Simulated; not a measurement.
## 1T-IrS2 bilayer (AB) in a perpendicular field

What dipole does a perpendicular field induce in the 1T-IrS2 bilayer (AB)? A positive field points along +c.

Main program and level: unnamed code; plane-wave DFT, PBE-D3(BJ), built-in PAW, in the first sound run; inputs show where later runs differ.

## Step 1: The starting structure

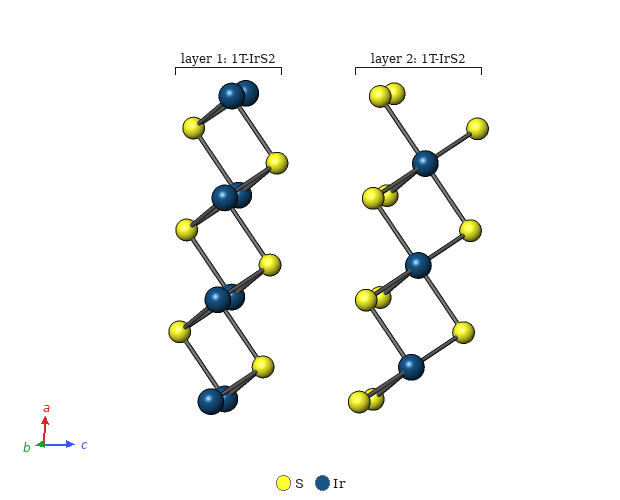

The starting structure, seen from the side, with the c axis across the page (sulfur yellow, iridium blue). 3×1×1 cells are drawn. Bonds to atoms that aren't drawn are left out. Some periodic images of atoms are drawn too.

The cell holds 6 atoms: 4 S and 2 Ir. Its edges and angles: a = 3.352 Å, b = 3.352 Å, c = 26.256 Å, α = 90.0°, β = 90.0°, γ = 120.0°. Regions: layer 1: 1T-IrS2, 3 atoms (2 S and 1 Ir); layer 2: 1T-IrS2, 3 atoms (2 S and 1 Ir). Vacuum lies along c.

## Step 2: Relaxing the slab

The starting cell is a guess, so the in-plane lattice and the atoms are relaxed first, with the slab cut off from its images along the normal. The program lengthens the vector along the normal by itself, so c and the volume that it reports differ from the typed ones.

Contents of input.yaml:

```yaml
crystal:
  lattice:
    - [3.351707, 0.0, 0.0]
    - [-1.6758535, 2.902663408, 0.0]
    - [0.0, 0.0, 26.2555104725]
  atoms:
    - { symbol: S, position: [0.6666666667, 0.3333333333, 0.3427851844] }
    - { symbol: Ir, position: [0.0, 0.0, 0.3928271602] }
    - { symbol: S, position: [0.3333333333, 0.6666666667, 0.4428691359] }
    - { symbol: S, position: [0.0, 0.0, 0.5571308641] }
    - { symbol: Ir, position: [0.3333333333, 0.6666666667, 0.6071728398] }
    - { symbol: S, position: [0.6666666667, 0.3333333333, 0.6572148156] }
  periodic: [true, true, false]
kpoints:
  mp_grid: { grid: [12, 12, 1] }
hamiltonian:
  xc: pbe
  dispersion: d3bj
scf:
  occupations: { method: fermi_dirac, width: 0.05 }
  convergence: { dr2_threshold: 1.0e-09 }
relax:
  f_tol: 0.004
  max_steps: 90
  cell: {}
output:
  write_potential: true
  write_density: true
  volumetric_format: npy
```

The run is started by

```console
$ dft run input.yaml --threads 4 --pin off --max-ram 6144MiB --backend cpu --events-out ev --progress --plain --runs-dir out
```

Numbers of over 12 decimals in the logs are rounded to 6 here.

The program printed:

```text
Warning: crystal.periodic: the lattice vector that does not repeat stood 0.000° off the slab's normal, 26.256 Å along it as the deck builds it. The run solves the slab on a vector along the normal, 40.311 Å long, with every atom where it was (on the deck's vector they left 18.00 Å outside them, and the widest stretch free of ions among them is 3.00 Å). A fractional position that the run reports is one of the run's ce [...]
Warning: relax.cell: scf.convergence.dr2_threshold = 1e-9 eV is looser than the 1.8003763001e-10 eV advised for a relaxation that steers and ends on the stress (1e-10 eV for each atom of the cell: 6, times the square of relax.cell.stress_2d_tol = 0.05 N/m over 18.3 Å (the atoms' height at the walk's start and 5 Å past either face), 2.739e-2 GPa, over a crystal's default 0.05). What an SCF threshold leaves in a stress goes as its square root, and in the free energy as the threshold itself, and one threshold admits the most on a small cell: [figures from the program's tests cut] Set scf.convergence.dr2_threshold to 1.8003763001e-10 eV or tighter. [rest of the remark cut]
crystal.periodic: the lattice vector that does not repeat stood 0.000° off the slab's normal, 26.256 Å along it as the deck builds it. The run solves the slab on a vector along the normal, 40.311 Å long, with every atom where it was (on the deck's vector they left 18.00 Å outside them, and the widest stretch free of ions among them is 3.00 Å). A fractional position that the run reports is one of the run's cell, which [...]
Engine: dft, aarch64-unknown-linux-gnu
Pseudopotentials: kind: paw
Pseudopotential: S, paw, valence charge 6, recommended cutoff 420 eV (normal), S.paw
Pseudopotential: Ir, paw, valence charge 17, recommended cutoff 420 eV (normal), Ir.paw
Functional definition: PBE
  parameter kappa = 0.804
  parameter beta = 0.066725
  exchange = pbe_x(kappa = kappa, mu = beta*pi^2/3)
  correlation = pbe_c(beta = beta)
Crystal: 6 atoms, lattice volume = 392.181 Å³
Basis set: ecut = 420 eV, 7767 PW (Γ), exchange–correlation on 48×48×540 points (8 copies of the dense FFT grid, shifted against one another)
Bands: 35, of which v1, the nominal top of the filled ones, is band 29 counted from 1 (28 counted from 0)
Symmetry: 12 space group operations
Space group: P-3m1 (ITA 164), of the structure as read, at distance tolerance 7.3e-5 Å
k-points: 19 of 144
Non-local potential: S, projectors of the file, l = 0: 2, l = 1: 2, l = 2: 2
Non-local potential: Ir, projectors of the file, l = 0: 3, l = 1: 2, l = 2: 2, l = 3: 1
PAW form: soft (Blöchl's): semilocal exchange-correlation on the pseudo side does not see the compensation charge
PAW one-centre angular grid: S, 110 points (default); XC on 64 Gauss nodes
PAW one-centre angular grid: Ir, 590 points (default); XC on 64 Gauss nodes
Initial density: superposition of atomic densities (neutral atoms: chi_scale 0, normalization atom), corrected by the library's trained network
Initial wavefunctions: pseudopotential atomic-orbital guess
Functional: x = pbe(κ = 0.804, μ = 0.219515), c = pbe(β = 0.066725)
SCF iter   1: F=—  HF=-27481.875407 eV  |F-HF|=—  |Δ(HF+E_count)|=         —  Δρ=3.70e-3  dr2=7.52e-2  ethr=1.77e-3  ⟨swp⟩=15.2  Hψ=5140  notcnv=0  defer=12
preconditioner: auto → LDOS  [metal: Δε(μ)=0.016 eV  Ē_g=8.279 eV  σ=0.050 eV  W_gap=0.08  n_scr=24 (ndim 8)  ℏωp=12.2 eV  f_vac=0.707  D(μ)=9.57/eV (n_scr^D=26)  β→1.0]
SCF iter   2: F=—  HF=-27481.868614 eV  |F-HF|=—  |Δ(HF+E_count)|=   6.79e-3  Δρ=1.72e-3  dr2=1.58e-2  ethr=1.30e-4  ⟨swp⟩=3.9  Hψ=1731  notcnv=0  defer=19
SCF iter   3: F=—  HF=-27481.866934 eV  |F-HF|=—  |Δ(HF+E_count)|=   1.68e-3  Δρ=8.01e-4  dr2=8.92e-3  ethr=2.73e-5  ⟨swp⟩=3.2  Hψ=1391  notcnv=0  defer=19
SCF iter   4: F=—  HF=-27481.866034 eV  |F-HF|=—  |Δ(HF+E_count)|=   9.00e-4  Δρ=3.43e-4  dr2=9.95e-4  ethr=1.54e-5  ⟨swp⟩=2.7  Hψ=1067  notcnv=0  defer=19
SCF iter   5: F=—  HF=-27481.865975 eV  |F-HF|=—  |Δ(HF+E_count)|=   5.86e-5  Δρ=1.05e-4  dr2=1.03e-4  ethr=1.72e-6  ⟨swp⟩=3.4  Hψ=1399  notcnv=0  defer=19
SCF iter   6: F=—  HF=-27481.865997 eV  |F-HF|=—  |Δ(HF+E_count)|=   2.18e-5  Δρ=3.05e-5  dr2=1.19e-5  ethr=1.78e-7  ⟨swp⟩=3.3  Hψ=1353  notcnv=0  defer=19
SCF iter   7: F=—  HF=-27481.865925 eV  |F-HF|=—  |Δ(HF+E_count)|=   7.22e-5  Δρ=1.44e-5  dr2=2.32e-6  ethr=2.05e-8  ⟨swp⟩=3.2  Hψ=1437  notcnv=0  defer=19
SCF iter   8: F=—  HF=-27481.865751 eV  |F-HF|=—  |Δ(HF+E_count)|=   1.74e-4  Δρ=6.66e-6  dr2=7.25e-7  ethr=3.99e-9  ⟨swp⟩=2.3  Hψ=1080  notcnv=0  defer=19
SCF iter   9: F=—  HF=-27481.865751 eV  |F-HF|=—  |Δ(HF+E_count)|=   2.29e-7  Δρ=3.49e-6  dr2=1.15e-7  ethr=1.25e-9  ⟨swp⟩=2.5  Hψ=1063  notcnv=0  defer=19
SCF iter  10: F=—  HF=-27481.865751 eV  |F-HF|=—  |Δ(HF+E_count)|=   8.13e-8  Δρ=9.69e-7  dr2=6.73e-9  ethr=1.97e-10  ⟨swp⟩=2.8  Hψ=1206  notcnv=0  defer=19
SCF iter  11: F=-27481.865751 eV  HF=-27481.865751 eV  |F-HF|=6.57e-9  |Δ(HF+E_count)|=   2.28e-8  Δρ=3.11e-7  dr2=5.12e-10  ethr=1.72e-12  ⟨swp⟩=10.0  Hψ=6549  notcnv=0
SCF 1 converged in 11 iterations: F = -27481.865751 eV  dr2 = 5.12e-10
  greatest PAW one-centre occupation: 1.000 electrons in one spin orbital (limit 2), on the Ir atom at site 4 (counted from 0), in its partial waves of l = 0
relax step   1: F+E_penalty+E_count = -27481.86575130 eV  Δ(F+E_penalty+E_count) = +0.000e0 eV  max|allowed force component| = 3.940e-1 eV/Å  Δτ_max = 0.0000 Å  P = +12.825 N/m  Ω = 392.181 Å³  fix = [c, alpha, beta]  reactions: c +0.000 N/m  (11 SCF iters, accepted)
Crystal: 6 atoms, lattice volume = 426.010 Å³
Basis set: ecut = 420 eV, 8325 PW (Γ), exchange–correlation on 48×48×540 points (8 copies of the dense FFT grid, shifted against one another)
Initial density: handed on by an earlier stage of this run
Initial wavefunctions: those handed on with the density
iter 1 solved again at ethr=2.88e-4 eV; its pass at ethr=3.10e-3 eV (dr2=1.67e-1 eV) is discarded
SCF iter   1: F=—  HF=-27482.206303 eV  |F-HF|=—  |Δ(HF+E_count)|=         —  Δρ=1.33e-2  dr2=1.70e-1  ethr=2.88e-4  ⟨swp⟩=4.1  Hψ=5488  notcnv=0
preconditioner: auto → LDOS  [metal: Δε(μ)=0.009 eV  Ē_g=7.971 eV  σ=0.050 eV  W_gap=0.05  n_scr=24 (ndim 8)  ℏωp=11.7 eV  f_vac=0.722  D(μ)=7.86/eV (n_scr^D=22)  β→1.0]
SCF iter   2: F=—  HF=-27482.224004 eV  |F-HF|=—  |Δ(HF+E_count)|=   1.77e-2  Δρ=1.54e-3  dr2=1.64e-2  ethr=2.88e-4  ⟨swp⟩=3.5  Hψ=1228  notcnv=0
SCF iter   3: F=—  HF=-27482.223610 eV  |F-HF|=—  |Δ(HF+E_count)|=   3.95e-4  Δρ=9.99e-4  dr2=1.00e-2  ethr=2.82e-5  ⟨swp⟩=3.0  Hψ=1604  notcnv=0
[...]
SCF iter   7: F=—  HF=-27482.217694 eV  |F-HF|=—  |Δ(HF+E_count)|=   8.78e-5  Δρ=1.23e-5  dr2=1.24e-6  ethr=4.35e-8  ⟨swp⟩=3.3  Hψ=1465  notcnv=0
SCF iter   8: F=—  HF=-27482.217527 eV  |F-HF|=—  |Δ(HF+E_count)|=   1.67e-4  Δρ=4.37e-6  dr2=2.03e-7  ethr=2.13e-9  ⟨swp⟩=3.3  Hψ=1516  notcnv=0
SCF iter   9: F=—  HF=-27482.217528 eV  |F-HF|=—  |Δ(HF+E_count)|=   1.78e-7  Δρ=2.81e-6  dr2=4.74e-8  ethr=3.51e-10  ⟨swp⟩=3.5  Hψ=1521  notcnv=0
SCF iter  10: F=—  HF=-27482.217528 eV  |F-HF|=—  |Δ(HF+E_count)|=   4.37e-8  Δρ=9.40e-7  dr2=5.92e-9  ethr=8.18e-11  ⟨swp⟩=2.8  Hψ=1210  notcnv=0
SCF iter  11: F=-27482.217528 eV  HF=-27482.217528 eV  |F-HF|=3.36e-9  |Δ(HF+E_count)|=   2.95e-8  Δρ=2.19e-7  dr2=3.50e-10  ethr=1.72e-12  ⟨swp⟩=12.8  Hψ=5993  notcnv=0
SCF 3 converged in 11 iterations: F = -27482.217528 eV  dr2 = 3.50e-10
relax step   3: F+E_penalty+E_count = -27482.21752761 eV  Δ(F+E_penalty+E_count) = +3.905e-3 eV  max|allowed force component| = 1.774e-1 eV/Å  Δτ_max = 0.1944 Å  P = +0.181 N/m  Ω = 428.305 Å³  energy of the carried Pulay correction = -1.616e-3 eV  fix = [c, alpha, beta]  (11 SCF iters, rejected (line search))
[...]
relax step   4: F+E_penalty+E_count = -27482.23835887 eV  Δ(F+E_penalty+E_count) = -1.693e-2 eV  max|allowed force component| = 5.195e-2 eV/Å  Δτ_max = 0.0935 Å  P = -0.135 N/m  Ω = 432.143 Å³  energy of the carried Pulay correction = -1.780e-3 eV  fix = [c, alpha, beta]  reactions: c -0.000 N/m  (11 SCF iters, accepted)
[...]
relax step   5: F+E_penalty+E_count = -27482.24036314 eV  Δ(F+E_penalty+E_count) = -2.004e-3 eV  max|allowed force component| = 1.541e-2 eV/Å  Δτ_max = 0.0312 Å  P = +0.061 N/m  Ω = 430.887 Å³  energy of the carried Pulay correction = -1.726e-3 eV  fix = [c, alpha, beta]  reactions: c +0.000 N/m  (9 SCF iters, accepted)
[...]
relax step   6: F+E_penalty+E_count = -27482.24039365 eV  Δ(F+E_penalty+E_count) = -3.050e-5 eV  max|allowed force component| = 5.497e-3 eV/Å  Δτ_max = 0.0019 Å  P = -0.046 N/m  Ω = 430.838 Å³  energy of the carried Pulay correction = -1.724e-3 eV  fix = [c, alpha, beta]  reactions: c -0.000 N/m  (6 SCF iters, accepted)
[...]
relax step   7: F+E_penalty+E_count = -27482.24040184 eV  Δ(F+E_penalty+E_count) = -8.199e-6 eV  max|allowed force component| = 7.596e-4 eV/Å  Δτ_max = 0.0003 Å  P = -0.002 N/m  Ω = 430.766 Å³  energy of the carried Pulay correction = -1.721e-3 eV  fix = [c, alpha, beta]  reactions: c -0.000 N/m  (6 SCF iters, accepted)
Initial wavefunctions: pseudopotential atomic-orbital guess (no wavefunctions were taken with the density)
iter 1 solved again at ethr=1.39e-7 eV; its pass at ethr=3.10e-3 eV (dr2=8.07e-5 eV) is discarded
SCF iter   1: F=—  HF=-27482.239425 eV  |F-HF|=—  |Δ(HF+E_count)|=         —  Δρ=1.89e-4  dr2=5.26e-6  ethr=1.39e-7  ⟨swp⟩=6.4  Hψ=8070  notcnv=0
preconditioner: auto → LDOS  [metal: Δε(μ)=0.002 eV  Ē_g=8.025 eV  σ=0.050 eV  W_gap=0.01  n_scr=24 (ndim 8)  ℏωp=11.6 eV  f_vac=0.724  D(μ)=7.48/eV (n_scr^D=22)  β→1.0]
SCF iter   2: F=—  HF=-27482.242252 eV  |F-HF|=—  |Δ(HF+E_count)|=   2.83e-3  Δρ=7.00e-6  dr2=9.91e-8  ethr=9.07e-9  ⟨swp⟩=3.2  Hψ=1538  notcnv=0
SCF iter   3: F=—  HF=-27482.242252 eV  |F-HF|=—  |Δ(HF+E_count)|=   9.69e-8  Δρ=2.79e-6  dr2=3.73e-8  ethr=1.71e-10  ⟨swp⟩=3.4  Hψ=1666  notcnv=0
SCF iter   4: F=—  HF=-27482.242252 eV  |F-HF|=—  |Δ(HF+E_count)|=   6.62e-8  Δρ=4.53e-7  dr2=1.09e-9  ethr=6.42e-11  ⟨swp⟩=3.5  Hψ=1554  notcnv=0
SCF iter   5: F=-27482.242252 eV  HF=-27482.242252 eV  |F-HF|=6.10e-9  |Δ(HF+E_count)|=   8.62e-9  Δρ=1.42e-7  dr2=1.08e-10  ethr=1.72e-12  ⟨swp⟩=18.4  Hψ=6120  notcnv=0
SCF 8 converged in 5 iterations: F = -27482.242252 eV  dr2 = 1.08e-10
relax step   8: F+E_penalty+E_count = -27482.24225223 eV  Δ(F+E_penalty+E_count) = -1.850e-3 eV  max|allowed force component| = 8.623e-4 eV/Å  Δτ_max = 0.0000 Å  P = +0.018 N/m  Ω = 430.766 Å³  fix = [c, alpha, beta]  reactions: c +0.000 N/m  stress off target by 1.80e-2 N/m on what of the cell is left free  SCF on the basis re-selected at this cell (its energy is not comparable with the rows above)  (5 SCF iters)
basis re-selected at this cell: Δ(F+E_penalty+E_count) = -1.850e-3 eV, ΔP = +0.020 N/m vs the last step (what re-selecting the basis moved, of the pressure what is left beyond the Pulay correction that the steps carried, after the strain that the cell walked since its last selection, with what the two solves' SCF thresholds leave and, on support functions, any second-order correction that the steps lacked; it is no m [...]
WARN: The output density's exchange-correlation potential varies sharply where the density is thin. Do not read a vacuum level from v_tot or v_xc, or from such a field of the output density. On a cell that repeats whose density bears no net charge and no dipole along the vacuum's axis use v_es (v_loc + v_h of the components); under efield.dipole_correction with no amplitude use v_es + v_field, which holds any externa [...]
SCF converged after 5 iterations
Free energy (F): -27482.242252 eV
Harris-Foulkes:  -27482.242252 eV  (|F-HF|=6.10e-9)
Internal energy: -27482.184238 eV  (E = F + TS)
E sigma→0 (E₀):  -27482.213245 eV
Entropy (-TS):   -0.058014 eV (-9.669 meV/atom)
Fermi energy:    -5.817265 eV
--- Per-component energies (eV) ---
  E_band       = -1503.179540
  E_kinetic    = 1673.690148
  E_local      = -201761.025809  (includes V_loc(G=0)·N_el)
  E_nonlocal   = 260.318157
  E_hartree    = 99878.040658
  E_xc         = -922.968030
  E_vxc        = -948.091733  (∫ρ·V_xc dr)
  E_paw        = -20848.331496  (= ΣΔE_a)
  E_vpaw       = -484.152013  (= ΣTr[D̂ρ^β])
  E_aug_tail   = 0.000134  (compensation charges beyond the density's cutoff)
  E_ewald      = 94240.062260
  E_disp       = -1.970261  (pairwise vdW)
  E_smearing   = -0.058014  (= −TS)
  E_closure    = 0.000000  (closes the sum)
  Σ components = -27482.242252   (vs F -27482.242252, Δ=0.00e0)
--- Forces (eV/Å), atoms counted from 1 ---
  atom   1  S     -0.00000000    -0.00000000     0.00086235
  atom   2  Ir    -0.00000000     0.00000000    -0.00078003
  atom   3  S      0.00000000     0.00000000    -0.00015171
  atom   4  S      0.00000000    -0.00000000     0.00015171
  atom   5  Ir    -0.00000000    -0.00000000     0.00078003
  atom   6  S     -0.00000000     0.00000000    -0.00086235
  max |Σ_I F_I| component: 4.63e-18 eV/Å
--- 2D stress c σ (N/m, compression-positive) ---
        0.017960      -0.000000      -0.000000
       -0.000000       0.017960       0.000000
       -0.000000       0.000000       0.000000
  P = ½ c Tr σ = 0.0180 N/m
--- Band table (eV; the first three rows and the last of 19) ---
  k-point 0: bands = [... 25 lower, -6.5189, -6.3897, -6.3897, -6.1993, -5.8332, -2.2228, -2.2228, -2.0998, ... 2 higher]
  k-point 1: bands = [... 25 lower, -6.3690, -6.3378, -6.2337, -5.8297, -5.4626, -2.7168, -2.5327, -2.3832, ... 2 higher]
  k-point 2: bands = [... 25 lower, -6.1992, -6.1335, -5.9921, -5.6245, -5.2186, -3.4317, -3.1794, -2.6618, ... 2 higher]
  k-point 18: bands = [... 25 lower, -7.6562, -6.0289, -5.9959, -5.9959, -5.9649, -3.6692, -3.1942, -3.1942, ... 2 higher]
  the weakly bound empty levels are not read free of the cell's end (no_gap_told)
--- Relaxed structure (7 steps of the walk, 6 accepted, 1 SCFs on fresh bases) ---
  F+E_penalty+E_count = -27482.24225223 eV   max|allowed force component| = 8.623e-4 eV/Å   (the final SCF, on the basis selected at the relaxed cell)
  cell:  # Å, volume = 430.7658 Å³
    - [3.512719, 0, 0]
    - [-1.756360, 3.042104, 0]
    - [0, 0, 40.311021]
  atoms:
    - { symbol: S, position: [0.666667, 0.333333, 0.230946] }
    - { symbol: Ir, position: [7.182836148830947e-18, 0, 0.261237] }
    - { symbol: S, position: [0.333333, 0.666667, 0.291618] }
    - { symbol: S, position: [-4.228822909751549e-18, 0, 0.359705] }
    - { symbol: Ir, position: [0.333333, 0.666667, 0.390087] }
    - { symbol: S, position: [0.666667, 0.333333, 0.420377] }
```

Wall time 1.9 min (4 threads of Arm Neoverse N1, shared host); peak memory 0.92 GiB; 6 min of CPU time.

Relaxation path:

| step | energy less that of the first step (eV) | largest force component (eV/Å) | volume (Å³) |
| --- | --- | --- | --- |
| 1 | 0.0000 | 0.3940 | 392.18 |
| 2 | -0.3557 | 0.1967 | 426.01 |
| 3 | -0.3518 | 0.1774 | 428.31 |
| 4 | -0.3726 | 0.0520 | 432.14 |
| 5 | -0.3746 | 0.0154 | 430.89 |
| 6 | -0.3746 | 0.0055 | 430.84 |
| 7 | -0.3747 | 0.0008 | 430.77 |
| 8* | -0.3765 | 0.0009 | 430.77 |

Relaxation steps marked * repeat the geometry before them on a plane-wave basis chosen anew for their cell, so energy and pressure can jump there. Relaxation step 3 was tried and not accepted.

Forces are held to the 12 operations that the run works with; a distortion that breaks them can't arise in this run.

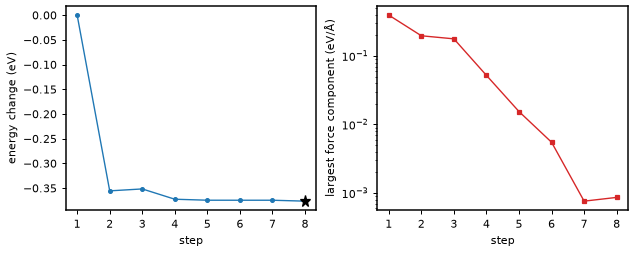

Energy and largest force along the relaxation. Stars mark steps on a basis chosen anew.

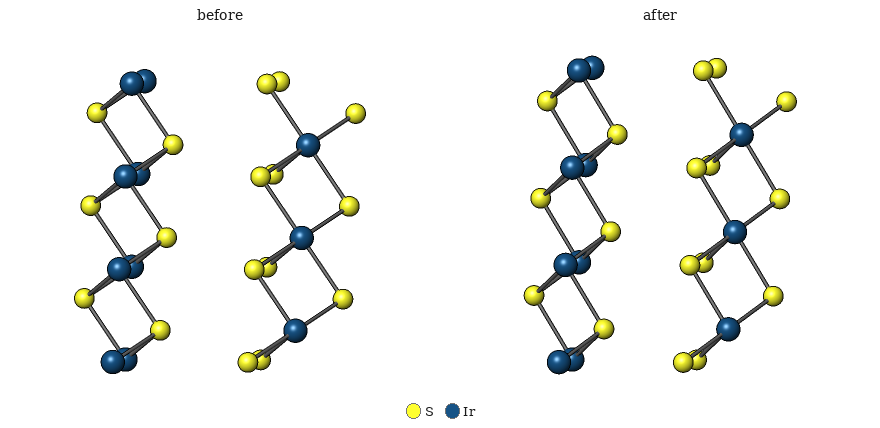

Before and after, at one scale. Bonds to atoms that aren't drawn are left out.

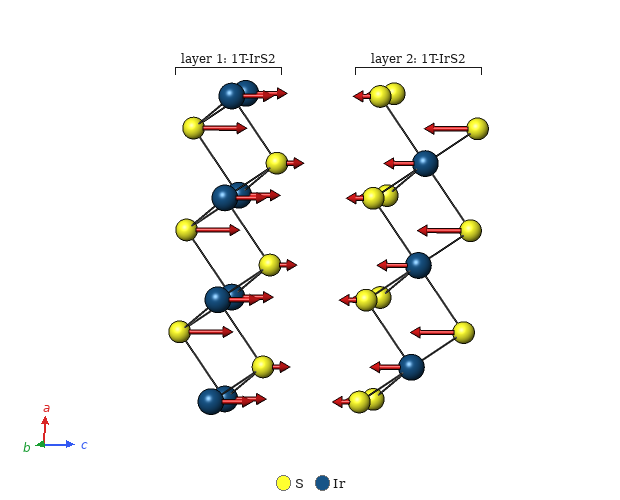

Displacements in the relaxation, exaggerated, measured against the changing cell; the longest in the cell stands for 0.31 Å. Bonds to atoms that aren't drawn are left out. 3×1×1 cells are drawn. Some periodic images of atoms are drawn too.

| cell as run | before | after | change |
| --- | --- | --- | --- |
| a (Å) | 3.352 | 3.513 | +4.8 % |
| b (Å) | 3.352 | 3.513 | +4.8 % |

The atoms that moved most (Å, along periodic axes as changes of fractional coordinates times the final cell, across vacuum about the mean position):

| atom | dx | dy | dz | length |
| --- | --- | --- | --- | --- |
| S1 | 0.000 | 0.000 | 0.310 | 0.310 |
| S6 | 0.000 | 0.000 | -0.310 | 0.310 |
| Ir5 | 0.000 | 0.000 | -0.217 | 0.217 |
| Ir2 | 0.000 | 0.000 | 0.217 | 0.217 |
| S4 | 0.000 | 0.000 | -0.128 | 0.128 |
| S3 | 0.000 | 0.000 | 0.128 | 0.128 |

Final coordinates:

```cif
data_structure
_symmetry_space_group_name_H-M 'P 1'
_symmetry_Int_Tables_number 1
_cell_length_a 3.5127
_cell_length_b 3.5127
_cell_length_c 40.3110
_cell_angle_alpha 90.000
_cell_angle_beta 90.000
_cell_angle_gamma 120.000
_cell_volume 430.77
loop_
_atom_site_label
_atom_site_type_symbol
_atom_site_fract_x
_atom_site_fract_y
_atom_site_fract_z
_atom_site_occupancy
S1 S 0.66667 0.33333 0.23095 1
Ir2 Ir 0.00000 0.00000 0.26124 1
S3 S 0.33333 0.66667 0.29162 1
S4 S 0.00000 0.00000 0.35971 1
Ir5 Ir 0.33333 0.66667 0.39009 1
S6 S 0.66667 0.33333 0.42038 1
```

Numbers from this step:

- energy at zero smearing: -27482.2132 eV

The lattice constant a goes from 3.352 to 3.513 Å.

(Part 1 of 4 ends here.)

[Logs are printed without paths, hosts, clocks, repeated set-up lines and the standing remarks that a program may print on its own settings, such as how far it seeks lower states.]

[Hosts, paths, dates, database ids (printed as entryN), source tags and the programs' standing remarks are cut or masked in the printed files.]

[Maps of the electrostatic potential energy from the program leave out the sawtooth potential of an applied field or a dipole correction, so their vacuum need not be flat; planar profiles and work functions include it.]
